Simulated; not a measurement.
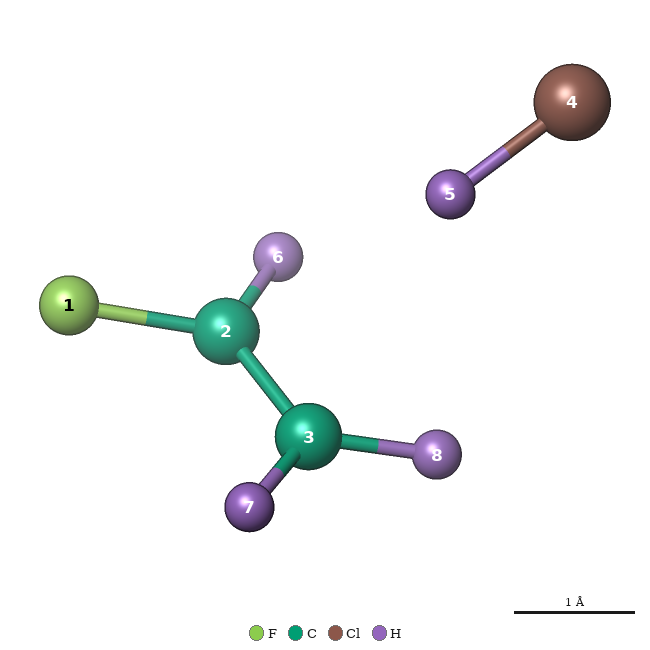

Orthographic view. Distant atoms are faded towards the background colour. The geometry was computed by an optimisation with PBE-D4/def2-SVP. No frequency run is at hand to confirm it as a minimum.

Write the connection table.

F1: C2
C2: F1, C3, H6
C3: C2, H7, H8
Cl4: H5
H5: Cl4
H6: C2
H7: C3
H8: C3

Run time: the calculation behind this (8 atoms in its input) needed 75 s of wall time on 2 threads of Arm Neoverse V2. The host was shared, and the program was a development build.
